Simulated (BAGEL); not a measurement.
# GaH2Br (SMILES [GaH2][Br]) at CASPT2(12,10)/6-31G(d) (density fitting with cc-pvqz-jkfit, spherical functions)

What is the energy change on altering one bond length of GaH2Br at CASPT2(12,10)/6-31G* (density fitting with cc-pvqz-jkfit, spherical functions)? 

The results are computed with BAGEL 1.2.2.

6 further runs of the same task are left out: 6 set aside as unsound or not needed.

## Step 1: The system as given

GaH2Br has 4 atoms, charge 0, and is taken as a singlet. As SMILES, `[GaH2][Br]`. The coordinates come from a PBE0-D4/def2-TZVP relaxation.

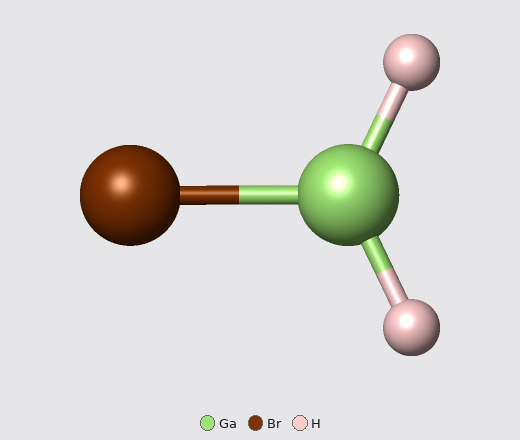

The structure, seen from a chosen angle (gallium green, bromine brown, hydrogen pink).

## Step 2: The energy at CASPT2(12,10)/6-31G(d) (density fitting with cc-pvqz-jkfit, spherical functions)

job.json

```json
{ "bagel" : [

{
  "title" : "molecule",
  "basis" : "6-31gs.json",
  "df_basis" : "cc-pvqz-jkfit",
  "angstrom" : true,
  "geometry" : [
    { "atom" : "Ga", "xyz" : [   -0.204200,    0.020100,   -0.098100 ] },
    { "atom" : "Br", "xyz" : [    1.883000,   -0.317000,    0.792600 ] },
    { "atom" : "H", "xyz" : [   -1.324000,   -0.909600,    0.453800 ] },
    { "atom" : "H", "xyz" : [   -0.299300,    1.146100,   -1.168600 ] }
  ]
},
{
  "title" : "hf"
},
{
  "title" : "casscf",
  "nstate" : 1,
  "nact" : 10,
  "nclosed" : 28,
  "maxiter" : 200,
  "natocc" : true
},
{
  "title" : "print",
  "file" : "orbitals.molden",
  "orbitals" : true
},
{
  "title" : "smith",
  "method" : "caspt2",
  "ms" : true,
  "xms" : true,
  "sssr" : true,
  "shift" : 0.0,
  "ncore" : 18
}

]}
```

The basis set 6-31G* is read from a file made from the Basis Set Exchange's data (not shown).

The run is started by

```bash
$ BAGEL_NUM_THREADS=1 BAGEL job.json > job.out
```

Log:

```text
* using 1 threads per process

  ===============================================================
  ===============================================================

  *** Geometry ***

  { "atom" : "Ga", "xyz" : [     -0.385882,      0.037983,     -0.185382 ] },
  { "atom" : "Br", "xyz" : [      3.558354,     -0.599043,      1.497797 ] },
  { "atom" : "H", "xyz" : [     -2.501997,     -1.718895,      0.857558 ] },
  { "atom" : "H", "xyz" : [     -0.565595,      2.165815,     -2.208334 ] },

  Number of auxiliary basis functions:      538

  Since a DF basis is specified, we compute 2- and 3-index integrals:
    o Being stored without compression. Storage requirement is 0.020 GB

  Number of basis functions:       68
  Number of electrons      :       68

    * METHOD: MOLECULE                             0.31

  *** RHF ***

  === Nuclear Repulsion ===
   282.8276995302

[... 8 lines left out ...]
    * SCF iteration converged.
[... 1 line left out ...]
    * Permanent dipole moment:
[... 22 lines left out ...]
    * Second-order optimization converged. *
[... 11 lines left out ...]
     * ci vector, state   0, <S^2> = 0.0000
       222222....    -0.9792920897
       22222.2...     0.0788726279

    * METHOD: CASSCF                              31.37

    * METHOD: PRINT                                0.01

  === SMITH program ===

    * freezing 18 orbitals

    * Approximate memory requirement for SMITH calulation per MPI process:
      o Storage requirement for T-amplitude, lambda, and residual is 0.01 GB
      o Storage requirement for MO integrals is 0.01 GB
    * Calculating and saving rdm4f

    * Zeroth order energy : state  0       -6.6107600904

    * CASPT2 iteration is performed using redundant basis

      ---- iteration ----

        0    -0.43765482     0.00673841      0.29
        1    -0.43948868     0.00097955      0.29
        2    -0.43954959     0.00014233      0.29
        3    -0.43955061     0.00002333      0.29
        4    -0.43955065     0.00000421      0.29
        5    -0.43955065     0.00000063      0.30

      -------------------

    * CASPT2 energy : state  0    -4496.7709342235
        reference weight              0.9167896328

    * METHOD: SMITH                               14.55

  ===============================================================
```

Wall time 48 s (1 thread of Arm Neoverse V2, shared host); peak memory 5.1 GiB.

## Step 3: The distorted shape, same level

input.json

```json
{ "bagel": [

{
  "title": "molecule",
  "basis": "6-31gs.json",
  "df_basis": "cc-pvqz-jkfit",
  "angstrom": "true",
  "geometry": [
    { "atom": "Ga", "xyz": [      -0.175672,      -0.317676,       0.223028 ] },
    { "atom": "Br", "xyz": [       1.911528,      -0.654776,       1.113728 ] },
    { "atom": "H", "xyz": [      -1.295472,      -1.247376,       0.774928 ] },
    { "atom": "H", "xyz": [      -0.299300,       1.146100,      -1.168600 ] }
  ]
},

{ "title": "hf" },

{ "title": "casscf", "nstate": 1, "nact": 10, "nclosed": 28, "maxiter": 200, "natocc": "true" },

{ "title": "print", "file": "orbitals.molden", "orbitals": "true" },

{ "title": "smith", "method": "caspt2", "ms": "true", "xms": "true", "sssr": "true", "shift": 0.0, "ncore": 18 }

]}
```

The basis set 6-31G* is read from a file made from the Basis Set Exchange's data (not shown).

The run is started by

```bash
$ BAGEL_NUM_THREADS=1 BAGEL input.json > input.out
```

Log:

```text
* using 1 threads per process

  ===============================================================
  ===============================================================

  *** Geometry ***

  { "atom" : "Ga", "xyz" : [     -0.331972,     -0.600321,      0.421462 ] },
  { "atom" : "Br", "xyz" : [      3.612264,     -1.237347,      2.104641 ] },
  { "atom" : "H", "xyz" : [     -2.448087,     -2.357199,      1.464402 ] },
  { "atom" : "H", "xyz" : [     -0.565595,      2.165815,     -2.208334 ] },

  Number of auxiliary basis functions:      538

  Since a DF basis is specified, we compute 2- and 3-index integrals:
    o Being stored without compression. Storage requirement is 0.020 GB

  Number of basis functions:       68
  Number of electrons      :       68

    * METHOD: MOLECULE                             0.32

  *** RHF ***

  === Nuclear Repulsion ===
   279.7928297766

[... 8 lines left out ...]
    * SCF iteration converged.
[... 1 line left out ...]
    * Permanent dipole moment:
[... 22 lines left out ...]
    * Second-order optimization converged. *
[... 11 lines left out ...]
     * ci vector, state   0, <S^2> = -0.0000
       222222....     0.9681878540
       22222.2...    -0.1703651264

    * METHOD: CASSCF                              31.13

    * METHOD: PRINT                                0.01

  === SMITH program ===

    * freezing 18 orbitals

    * Approximate memory requirement for SMITH calulation per MPI process:
      o Storage requirement for T-amplitude, lambda, and residual is 0.01 GB
      o Storage requirement for MO integrals is 0.01 GB
    * Calculating and saving rdm4f

    * Zeroth order energy : state  0       -6.4913539183

    * CASPT2 iteration is performed using redundant basis

      ---- iteration ----

        0    -0.43498106     0.00625875      0.31
        1    -0.43660679     0.00088079      0.31
        2    -0.43665909     0.00012293      0.31
        3    -0.43665995     0.00002042      0.31
        4    -0.43665998     0.00000361      0.30
        5    -0.43665999     0.00000055      0.30

      -------------------

    * CASPT2 energy : state  0    -4496.7430149390
        reference weight              0.9169023625

    * METHOD: SMITH                               15.10

  ===============================================================
```

Run time: 48 s. Hardware: 1 thread of Arm Neoverse V2, shared host; peak memory 5.1 GiB.

## Step 4: Outcome

At CASPT2(12,10)/6-31G* (density fitting with cc-pvqz-jkfit, spherical functions), 18 core orbitals frozen:

```
                                                          quantity           value
                                         first shape: total energy  -4496.77093 Eh
                                     distorted shape: total energy  -4496.74301 Eh
energy change with the Ga1–H4 bond stretched from 1.557 to 2.024 Å        0.760 eV
```

With the Ga1–H4 bond stretched from 1.557 to 2.024 Å the energy rises by 0.76 eV (17.5 kcal/mol). The first shape isn't relaxed at this level, so the change isn't measured from a minimum.
